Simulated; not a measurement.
## Molecular dynamics, with input and output: CH₅NSi₂ (part 3 of 3)

CH₅NSi₂; RKS PBE-D4/6-31G. It belongs to a series of runs on one base structure; here: dynamics from the start.

Geometry of the input (Å):
```
N  1.6895  1.0489  -1.7171
C  0.8275  1.0247  -0.8653
Si -0.0878  1.2458  0.7433
Si -0.6593  -1.0768  1.0172
H  1.8849  0.7066  -2.6523
H  -1.3427  1.8736  0.1041
H  -1.5600  -1.6766  -0.0498
H  0.6110  -1.9058  1.0692
H  -1.3630  -1.2405  2.3508
```

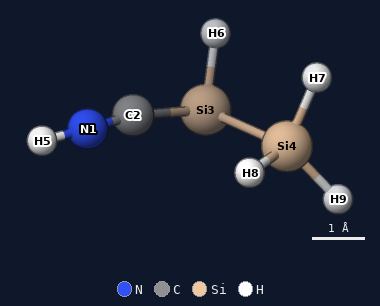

*The geometry at step 95 of the log (ball-and-stick view, seen at a tilt; atoms are numbered from 1 in the order of the input).*

**Trajectory as extended XYZ, continued**
```
9
Properties=species:S:1:pos:R:3:forces:R:3 step=34 time_fs=17.0 energy=-18347.22009 temperature=292.5
N     1.6595    0.9987   -1.6817   -0.6409  -0.1067   0.8282
C     0.7939    0.9504   -0.8461    0.5274   0.5000  -0.6159
Si   -0.0984    1.2775    0.7681   -0.5232   0.0089   0.0038
Si   -0.6448   -1.0521    0.9566    0.4606  -0.2861   0.4624
H     2.2484    0.7472   -2.4386    0.3179  -0.1637  -0.5909
H    -1.4144    1.7643    0.1020    0.1115   0.1470  -0.0757
H    -1.7592   -1.8396    0.2544    0.1872   0.2955   0.0100
H     0.7013   -1.7460    0.7221   -0.2342  -0.1254  -0.0575
H    -0.8377   -1.1560    2.4576   -0.2064  -0.2696   0.0355
9
Properties=species:S:1:pos:R:3:forces:R:3 step=41 time_fs=20.5 energy=-18347.14567 temperature=211.3
N     1.6643    0.9844   -1.6821   -0.7721  -0.4890   0.6651
C     0.7777    0.9462   -0.8394    1.9982   0.4358  -1.9084
Si   -0.1043    1.2829    0.7750   -1.0548   0.3399  -0.2510
Si   -0.6348   -1.0460    0.9506    0.1191  -0.8931   0.7121
H     2.3233    0.7488   -2.4415   -0.9032   0.2360   0.8244
H    -1.4352    1.8067    0.0393    0.5957  -0.1279   0.2903
H    -1.8153   -1.8418    0.3062    0.4737   0.5119   0.0604
H     0.6931   -1.7807    0.6161   -0.4639   0.0844   0.0769
H    -0.8163   -1.2336    2.4825    0.0071  -0.0980  -0.4698
9
Properties=species:S:1:pos:R:3:forces:R:3 step=48 time_fs=24.0 energy=-18347.23185 temperature=305.8
N     1.6618    0.9667   -1.6759   -1.3783  -0.0914   1.3143
C     0.7795    0.9463   -0.8497    1.2097   0.4540  -0.7890
Si   -0.1143    1.2896    0.7808   -0.6902   0.2851  -0.4349
Si   -0.6242   -1.0434    0.9474    0.0131  -0.7195   0.7678
H     2.3233    0.7686   -2.3824    0.4577  -0.1544  -0.6641
H    -1.3932    1.8367    0.0071    0.3597  -0.1412   0.2879
H    -1.8227   -1.7884    0.3616    0.0827   0.2872  -0.2288
H     0.6357   -1.8081    0.5178   -0.1862   0.0461   0.0781
H    -0.7949   -1.3230    2.4590    0.1319   0.0340  -0.3313
9
Properties=species:S:1:pos:R:3:forces:R:3 step=55 time_fs=27.5 energy=-18347.21861 temperature=291.3
N     1.6512    0.9475   -1.6623    1.9792  -0.3370  -2.0482
C     0.7912    0.9509   -0.8659   -1.5296   0.4930   2.1380
Si   -0.1270    1.2973    0.7848    0.2799  -0.0554  -0.2939
Si   -0.6135   -1.0436    0.9474    0.0268  -0.1314   0.4565
H     2.3484    0.7794   -2.3694   -0.2213   0.0799   0.1002
H    -1.3149    1.8527    0.0049   -0.4302   0.0926  -0.0729
H    -1.8231   -1.7027    0.3900   -0.5144  -0.0372  -0.5138
H     0.5583   -1.8315    0.4271    0.2529  -0.1187  -0.0542
H    -0.7590   -1.4101    2.4017    0.1568   0.0142   0.2883
9
Properties=species:S:1:pos:R:3:forces:R:3 step=61 time_fs=30.5 energy=-18347.21733 temperature=290.0
N     1.6523    0.9291   -1.6612    1.9802  -0.3235  -2.1009
C     0.7920    0.9587   -0.8658   -1.4767   0.4758   2.2337
Si   -0.1372    1.3039    0.7873    0.7413  -0.1828  -0.1622
Si   -0.6043   -1.0445    0.9489   -0.2764  -0.2240  -0.0169
H     2.3630    0.7915   -2.3637   -0.2833   0.0650   0.1800
H    -1.2817    1.8730   -0.0009   -0.7819   0.1789  -0.2312
H    -1.8633   -1.6285    0.3708   -0.2838   0.0561  -0.3147
H     0.5108   -1.8603    0.3459    0.2462  -0.0484  -0.0526
H    -0.7139   -1.4831    2.3739    0.1343   0.0028   0.4648
9
Properties=species:S:1:pos:R:3:forces:R:3 step=68 time_fs=34.0 energy=-18347.25660 temperature=333.1
N     1.6650    0.9055   -1.6724   -1.7319   0.0838   1.4040
C     0.7825    0.9718   -0.8483    1.3837   0.1856  -0.5090
Si   -0.1466    1.3111    0.7895    0.2694   0.1624  -0.3924
Si   -0.5948   -1.0467    0.9506   -0.6816  -0.8227  -0.3003
H     2.3685    0.8096   -2.3563    0.5717  -0.1014  -0.6334
H    -1.3184    1.9114   -0.0267   -0.2233  -0.1564   0.1482
H    -1.9340   -1.5341    0.3187    0.4229   0.2266   0.1875
H     0.4782   -1.8961    0.2479   -0.0794   0.2389   0.1504
H    -0.6473   -1.5657    2.3842    0.0685   0.1833  -0.0550
9
Properties=species:S:1:pos:R:3:forces:R:3 step=75 time_fs=37.5 energy=-18347.17994 temperature=249.1
N     1.6671    0.8824   -1.6757   -1.1078   0.1309   0.7868
C     0.7846    0.9868   -0.8341    2.1723  -0.0498  -1.4569
Si   -0.1548    1.3189    0.7900   -0.1528   0.4353  -0.5214
Si   -0.5880   -1.0522    0.9511   -0.6452  -0.8409  -0.3326
H     2.4074    0.8200   -2.3901   -0.9092   0.0582   0.8620
H    -1.3821    1.9322   -0.0366    0.3248  -0.4441   0.4245
H    -1.9613   -1.4166    0.2857    0.5350   0.0763   0.4090
H     0.4388   -1.9061    0.1663   -0.1666   0.3163   0.2439
H    -0.5731   -1.6273    2.3901   -0.0504   0.3179  -0.4153
9
Properties=species:S:1:pos:R:3:forces:R:3 step=82 time_fs=41.0 energy=-18347.25011 temperature=325.7
N     1.6589    0.8603   -1.6714   -1.2142   0.1701   0.8914
C     0.8064    1.0016   -0.8324    0.6834   0.0226  -0.1868
Si   -0.1633    1.3283    0.7884    0.1203   0.2847  -0.4274
Si   -0.5837   -1.0609    0.9503   -0.1713  -0.0839  -0.2948
H     2.3741    0.8341   -2.3560    0.4708  -0.0403  -0.3927
H    -1.4135    1.9044   -0.0011    0.2836  -0.3855   0.2624
H    -1.9335   -1.2917    0.2965   -0.1194  -0.2326   0.2212
H     0.3834   -1.8823    0.1105    0.0899   0.0760   0.0505
H    -0.5046   -1.6543    2.3538   -0.1430   0.1889  -0.1238
9
Properties=species:S:1:pos:R:3:forces:R:3 step=89 time_fs=44.5 energy=-18347.18486 temperature=254.1
N     1.6430    0.8394   -1.6621    1.5150  -0.2205  -1.8427
C     0.8336    1.0169   -0.8314   -1.9143   0.4233   2.2330
Si   -0.1712    1.3389    0.7851    0.9043  -0.1242  -0.0111
Si   -0.5802   -1.0699    0.9481    0.2435   0.7227  -0.4335
H     2.3735    0.8452   -2.3462    0.1110  -0.0450   0.0157
H    -1.4174    1.8341    0.0617   -0.2998  -0.0631  -0.2333
H    -1.9200   -1.1928    0.3327   -0.7205  -0.4165   0.0015
H     0.3383   -1.8499    0.0599    0.3015  -0.1843  -0.1784
H    -0.4519   -1.6608    2.3063   -0.1407  -0.0924   0.4488
9
Properties=species:S:1:pos:R:3:forces:R:3 step=95 time_fs=47.5 energy=-18347.18833 temperature=257.9
N     1.6369    0.8203   -1.6639    1.5708  -0.1456  -1.8555
C     0.8447    1.0329   -0.8157   -1.5842   0.3010   1.6795
Si   -0.1752    1.3477    0.7822    1.1425  -0.3053   0.2831
Si   -0.5766   -1.0755    0.9448    0.0323   0.7360  -0.6519
H     2.3912    0.8502   -2.3445   -0.3677  -0.0376   0.4949
H    -1.4438    1.7656    0.0976   -0.5233   0.1092  -0.4607
H    -1.9662   -1.1451    0.3674   -0.2651  -0.4141   0.1753
H     0.3243   -1.8362    0.0033    0.1153  -0.1344  -0.0420
H    -0.4199   -1.6722    2.3008   -0.1205  -0.1092   0.3772
9
Properties=species:S:1:pos:R:3:forces:R:3 step=102 time_fs=51.0 energy=-18347.18676 temperature=256.2
N     1.6382    0.7974   -1.6765   -2.0215   0.4680   1.8744
C     0.8456    1.0535   -0.7850    0.9184  -0.5465  -1.3878
Si   -0.1757    1.3568    0.7797    0.2967  -0.1782   0.2314
Si   -0.5723   -1.0793    0.9385   -0.3003   0.3020  -0.4936
H     2.3960    0.8539   -2.3097    0.7550   0.1002  -0.4305
H    -1.5211    1.6952    0.0946    0.1656   0.0464  -0.1854
H    -2.0428   -1.1339    0.4279    0.5027  -0.3457   0.3471
H     0.3179   -1.8332   -0.0642   -0.2063   0.0343   0.2782
H    -0.3957   -1.6942    2.3281   -0.1102   0.1195  -0.2338
9
Properties=species:S:1:pos:R:3:forces:R:3 step=109 time_fs=54.5 energy=-18347.14213 temperature=207.2
N     1.6269    0.7782   -1.6775   -0.8561   0.7282   1.1609
C     0.8536    1.0692   -0.7657    1.2932  -0.8209  -2.0623
Si   -0.1750    1.3652    0.7783   -0.4259  -0.1422   0.1387
Si   -0.5692   -1.0818    0.9303   -0.3009   0.1989  -0.0888
H     2.4511    0.8664   -2.2940   -0.7316   0.0318   0.7647
H    -1.5810    1.6312    0.0691    0.7294   0.0509   0.0534
H    -2.0681   -1.1629    0.5256    0.5236  -0.2465   0.1804
H     0.2905   -1.8282   -0.1025   -0.2142   0.0040   0.2847
H    -0.3836   -1.7039    2.3326   -0.0174   0.1959  -0.4317
9
Properties=species:S:1:pos:R:3:forces:R:3 step=116 time_fs=58.0 energy=-18347.21640 temperature=288.4
N     1.6077    0.7647   -1.6684   -0.0660   0.3216   0.2357
C     0.8726    1.0774   -0.7647   -0.4104  -0.4587  -0.2979
Si   -0.1758    1.3729    0.7774   -0.2691  -0.3065   0.1076
Si   -0.5672   -1.0833    0.9216    0.0334   0.5737   0.1728
H     2.4491    0.8836   -2.2131    0.1049   0.0314  -0.0004
H    -1.5627    1.5745    0.0466    0.5534   0.1886  -0.0377
H    -2.0396   -1.2209    0.6428   -0.1879  -0.1508  -0.1531
H     0.2409   -1.8247   -0.1109    0.0505  -0.2119  -0.0506
H    -0.3724   -1.6933    2.2931    0.1912   0.0125   0.0236
9
Properties=species:S:1:pos:R:3:forces:R:3 step=123 time_fs=61.5 energy=-18347.14970 temperature=215.3
N     1.5883    0.7537   -1.6580    1.4165  -0.2611  -1.4793
C     0.8872    1.0813   -0.7661   -2.3186   0.1444   1.9468
Si   -0.1775    1.3793    0.7771    0.4069  -0.5162   0.2823
Si   -0.5652   -1.0823    0.9135    0.1206   0.7533   0.1147
H     2.4578    0.9047   -2.1290    0.5220  -0.0219  -0.4217
H    -1.4854    1.5403    0.0170   -0.1920   0.3631  -0.3797
H    -2.0293   -1.2966    0.7440   -0.4976  -0.0432  -0.3005
H     0.1957   -1.8444   -0.1236    0.1639  -0.2646  -0.2184
H    -0.3389   -1.6812    2.2565    0.3784  -0.1539   0.4557
9
Properties=species:S:1:pos:R:3:forces:R:3 step=130 time_fs=65.0 energy=-18347.18006 temperature=248.6
N     1.5802    0.7414   -1.6584    1.8772   0.2666  -1.1316
C     0.8818    1.0857   -0.7513   -1.2687  -0.2369   0.9087
Si   -0.1777    1.3835    0.7779    0.3754  -0.5535   0.3274
Si   -0.5628   -1.0786    0.9060   -0.2559   0.0561   0.2288
H     2.5075    0.9210   -2.0834   -0.7334  -0.2225   0.1738
H    -1.4257    1.5475   -0.0539   -0.4443   0.4144  -0.3821
H    -2.0663   -1.3759    0.8122    0.1894   0.1789  -0.2308
H     0.1662   -1.8912   -0.1569   -0.0366   0.0470   0.0661
H    -0.2638   -1.6831    2.2640    0.2970   0.0499   0.0396
9
Properties=species:S:1:pos:R:3:forces:R:3 step=136 time_fs=68.0 energy=-18347.16770 temperature=235.0
N     1.5843    0.7324   -1.6656   -1.0639   0.8273   1.6199
C     0.8672    1.0876   -0.7317    0.8664  -1.1269  -1.5590
Si   -0.1768    1.3854    0.7796   -0.4020  -0.3750   0.0308
Si   -0.5615   -1.0751    0.9003   -0.3409  -0.5457   0.4329
H     2.5028    0.9182   -2.0376    0.3856   0.0388  -0.3180
H    -1.4107    1.5911   -0.1472    0.0412   0.2888   0.1109
H    -2.0857   -1.4287    0.8488    0.5723   0.3265  -0.1500
H     0.1391   -1.9289   -0.1814   -0.1451   0.2941   0.2566
H    -0.1721   -1.6810    2.2761    0.0865   0.2722  -0.4240
9
Properties=species:S:1:pos:R:3:forces:R:3 step=143 time_fs=71.5 energy=-18347.15530 temperature=221.4
N     1.5824    0.7283   -1.6626   -0.9216   1.0158   1.7987
C     0.8574    1.0799   -0.7221    1.5068  -1.2525  -2.0801
Si   -0.1773    1.3861    0.7817   -0.9266  -0.1669  -0.3332
Si   -0.5612   -1.0729    0.8953   -0.0321  -0.4585   0.4951
H     2.5248    0.9163   -2.0119   -0.1753  -0.0398  -0.0775
H    -1.3879    1.6718   -0.2421    0.4084   0.0802   0.5718
H    -2.0523   -1.4561    0.8756    0.2361   0.2781  -0.0488
H     0.0939   -1.9427   -0.1851   -0.0206   0.2721   0.0911
H    -0.0561   -1.6505    2.2473   -0.0751   0.2715  -0.4172
9
Properties=species:S:1:pos:R:3:forces:R:3 step=150 time_fs=75.0 energy=-18347.20262 temperature=273.5
N     1.5739    0.7321   -1.6460    1.1797   0.4007  -0.3807
C     0.8606    1.0606   -0.7306   -0.1194  -0.4250   0.1574
Si   -0.1815    1.3861    0.7824   -0.6283  -0.1224  -0.4940
Si   -0.5609   -1.0724    0.8923    0.4125   0.3117   0.2436
H     2.5292    0.9097   -1.9977   -0.6587  -0.1813   0.0399
H    -1.3228    1.7629   -0.2747    0.2029  -0.0357   0.5518
H    -1.9968   -1.4532    0.8971   -0.5914   0.0279   0.0848
H     0.0476   -1.9271   -0.1809    0.2165   0.0091  -0.3285
H     0.0534   -1.5908    2.1751   -0.0139   0.0149   0.1257
```

**Summary**

| quantity | value |
| --- | --- |
| outcome | finished |
| mean temperature over the second half | 252 K |
| trajectory | 150 steps, 75 fs |
| ensemble | nve |
| temperature in the input | 500.0 K |
| time step | 0.5 fs |
| potential energy (last step) | −18347.2027 eV |
| mean-field energy (last step) | −18346.9927 eV |
| largest force (length of the vector) (last step) | 1.303 eV/Å |
| hardware | 1 thread of Arm Neoverse V2, 24 GiB of memory available, shared host |
| wall time | 5 min |
| peak memory | 0.1 GiB |

**Notes**

So short a trajectory is not equilibrated.
